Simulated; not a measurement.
# C₂H₆MgO (SMILES C[CH2][Mg][OH]): what the fields show

```xyz
10

C    -1.3419    0.7595    0.3687
C    -0.4142   -0.4289    0.6298
Mg    1.3237   -0.5312   -0.5282
O     2.7928   -0.6237   -1.5019
H    -1.7034    0.7800   -0.6639
H    -2.2303    0.7457    1.0118
H    -0.8430    1.7173    0.5447
H    -0.1127   -0.4372    1.6846
H    -0.9657   -1.3664    0.4865
H     3.5779   -0.6665   -2.0291
```

Geometry: PBE0-D4/def2-TZVP.

Level of theory: RKS PBE0-D4/def2-TZVPP.

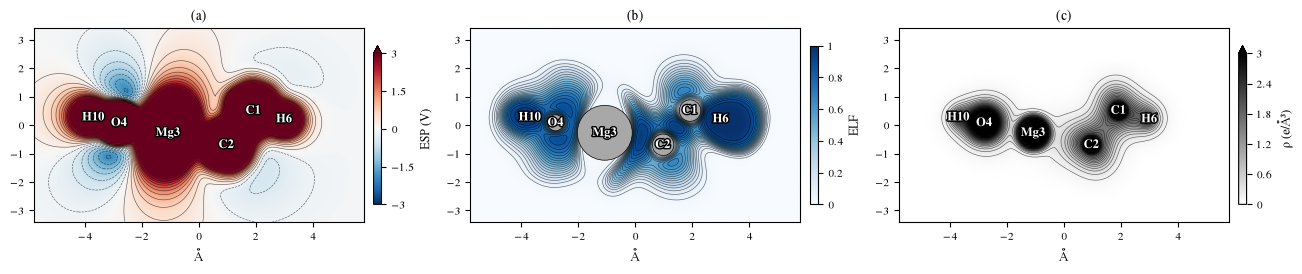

Figure 1. (a) molecular electrostatic potential; (b) ELF; (c) electron density on the plane of atoms C1, C2 and Mg3. Grey discs cover the atomic cores in the ELF map.

### Describe what can be read from this map.

The plane passes through C, Mg, O and H nuclei. C–C (1.53 Å): ρ at the midpoint is about 1.6 e/Å³; the ELF peaks at about 0.95 between the atoms: a shared electron pair. Mg–O (1.76 Å): ρ at the midpoint is about 0.61 e/Å³; the ELF peaks at about 0.85 in the valence shell of O, 0.6 Å from its nucleus, and is about 0.20 at the midpoint; a closed-shell, largely ionic contact. C–Mg (2.09 Å): the density is about 0.49 e/Å³ at the midpoint; the ELF peaks at about 0.95 in the valence shell of C, 0.8 Å from its nucleus, and is about 0.80 at the midpoint. O–H (0.95 Å): ρ at the midpoint is about 3.9 e/Å³; the ELF climbs to about 1 towards the hydrogen, as it does in any bond to H (an ordinary covalent bond to hydrogen). C–H (1.10 Å): the density is about 2 e/Å³ at the midpoint; the ELF climbs to about 1 towards the hydrogen: an ordinary covalent bond to hydrogen. In this plane, outside the dense part of the molecule, the potential is most negative (−1.9 V) near O4.

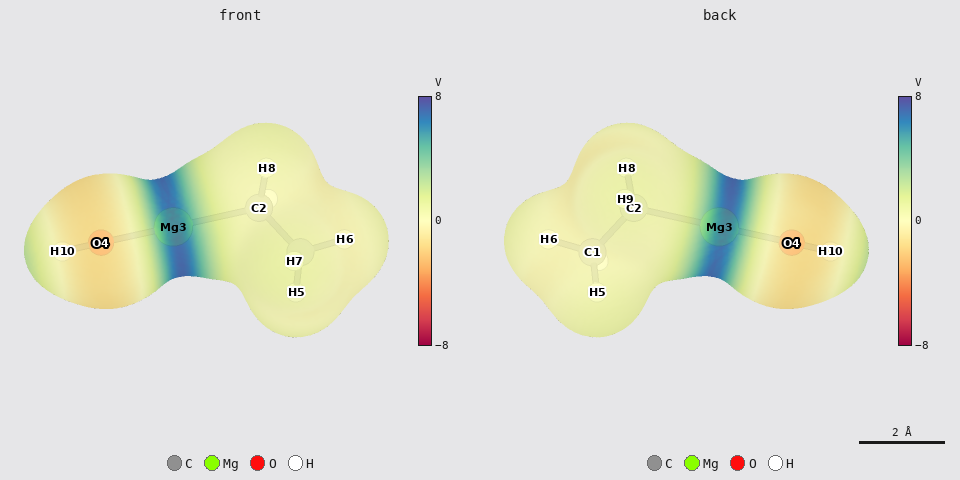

Figure 2. The molecular electrostatic potential painted on the density surface at 0.004 e/bohr³, seen from the front and from behind; red is negative and blue positive.

### Where is the surface potential most negative and most positive?

The most negative region (about −1.5 V) lies over O4, the most positive (about +7.1 V) over Mg3. O4 is a likely acceptor of a hydrogen bond.

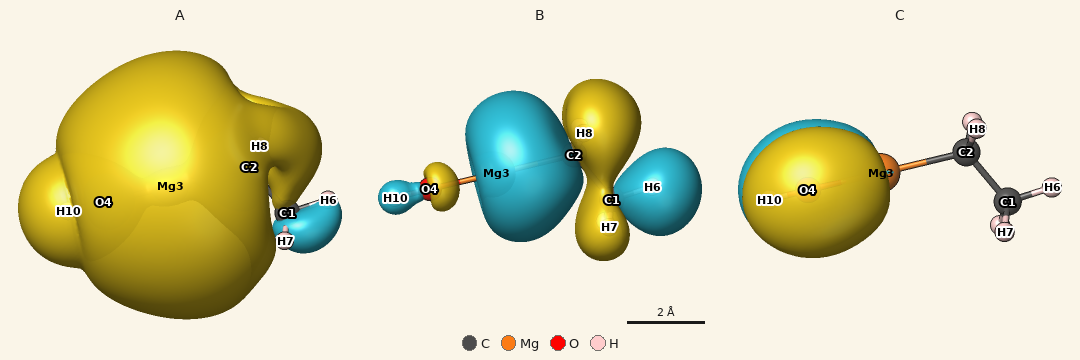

Figure 3. Three frontier orbitals at ±0.04 Å⁻³ᐟ² (yellow and cyan are the two phases), in no order.

### Order the three orbitals by energy and name them.

C is the HOMO−1 (−7.77 eV). It lies mainly on O4 (about 85 %) and H10 (about 5 %); largely a lone pair of O4. B is the HOMO (−6.65 eV). By Hirshfeld shares it lies mainly on C2 (about 50 %), Mg3 (about 20 %), C1 (about 10 %) and H6 (about 5 %). A is the LUMO (−0.71 eV). By Hirshfeld shares it lies mainly on Mg3 (about 65 %) and C2 (about 10 %).

### What is the HOMO–LUMO gap?

5.94 eV between the orbital energies.

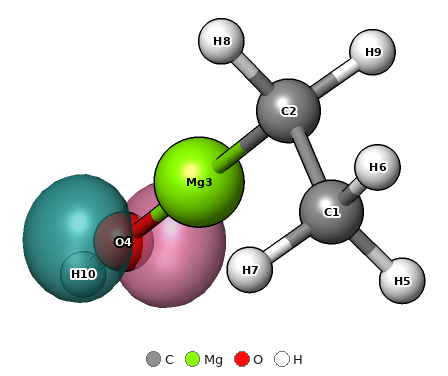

Figure 4. The HOMO−1 at ±0.3 Å⁻³ᐟ² (teal and pink are the two phases), seen at an oblique angle.

### What is the character of this orbital?

Its weight (Hirshfeld) is mainly on O4 (about 85 %) and H10 (about 5 %); largely a lone pair of O4. Its energy is −7.77 eV.

Cost: the PBE0-D4/def2-TZVPP single point behind this (10 atoms in its input) took 1.7 s of wall time on 4 threads of Arm Neoverse V1. Command: `dft run in.yaml --threads 4 --pin off --events-out ev --progress --plain --max-ram 10444MiB`. The host was shared, and the program was a development build.
